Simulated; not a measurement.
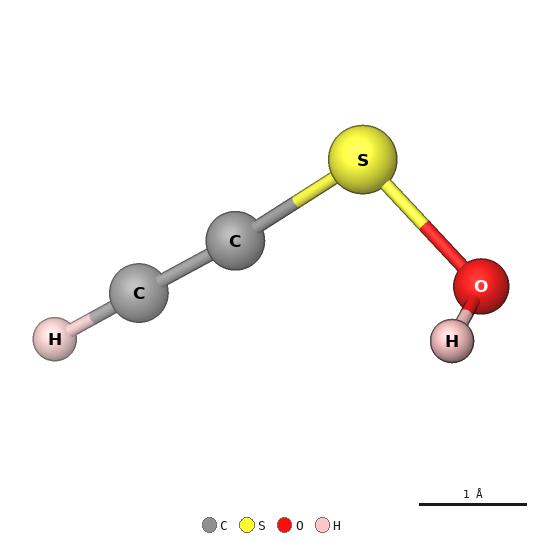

Depth is shown by fading: the farther an atom, the more it takes the colour of the background. Computed geometry: PBE0-D4/def2-TZVP optimisation. No frequency run is at hand to confirm it as a minimum. Masses are those of the most abundant isotopes; constants are for the rigid equilibrium geometry.

Q: What kind of rotor is it, and what are its rotational constants in GHz?

A: An asymmetric top (C1): A = 20.4, B = 4.00, C = 3.38 GHz. Ray's parameter κ is −0.93, close to the prolate limit.

The PBE0-D4/def2-TZVP run behind this (6 atoms in its input) took 17 s (wall time) on 2 threads of AMD EPYC 7R13. The host was shared with other jobs. The program was a development build.
